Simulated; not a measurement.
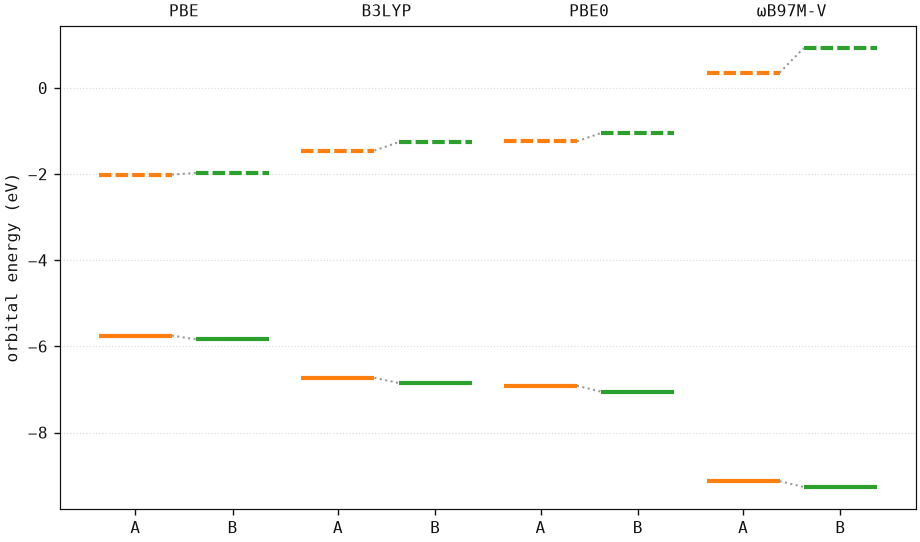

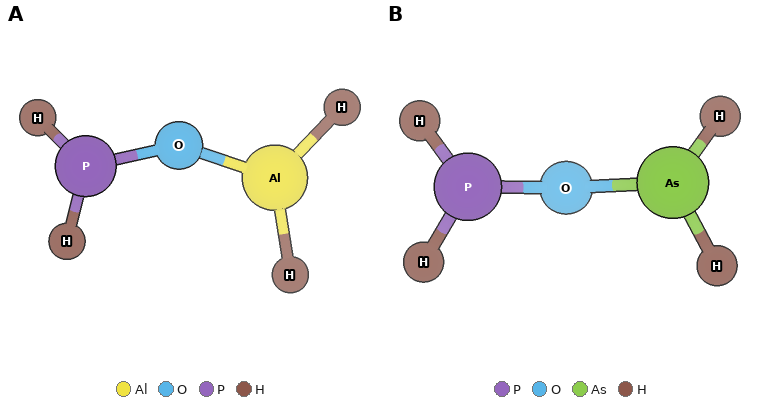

One change: A, AlPH₄O (SMILES [AlH2][O]P), becomes B, AsPH₄O (SMILES PO[AsH2]). AlH₂ on O is replaced by AsH₂. HOMO (solid) and LUMO (dashed) computed in def2-TZVPP at PBE0-D4/def2-TZVP geometries, both minima by their frequencies, gas phase. Empty levels above zero depend strongly on the basis.

What does the change do to HOMO and LUMO?

PBE: the HOMO falls by 0.09 eV, the LUMO rises by 0.04 eV, and the separation goes from 3.74 to 3.87 eV. B3LYP: the HOMO falls by 0.12 eV, the LUMO rises by 0.20 eV, and the separation goes from 5.28 to 5.59 eV. PBE0: the HOMO falls by 0.14 eV, the LUMO rises by 0.19 eV, and the separation goes from 5.68 to 6.01 eV. ωB97M-V: the HOMO falls by 0.14 eV, the LUMO rises by 0.58 eV, and the separation goes from 9.48 to 10.20 eV.

Do the functionals agree on the effect?

They agree on the direction for both levels; the HOMO shift lies between −0.14 and −0.09 eV and the LUMO shift between 0.04 and 0.58 eV, while the separations themselves differ by up to 6.3 eV between functionals.
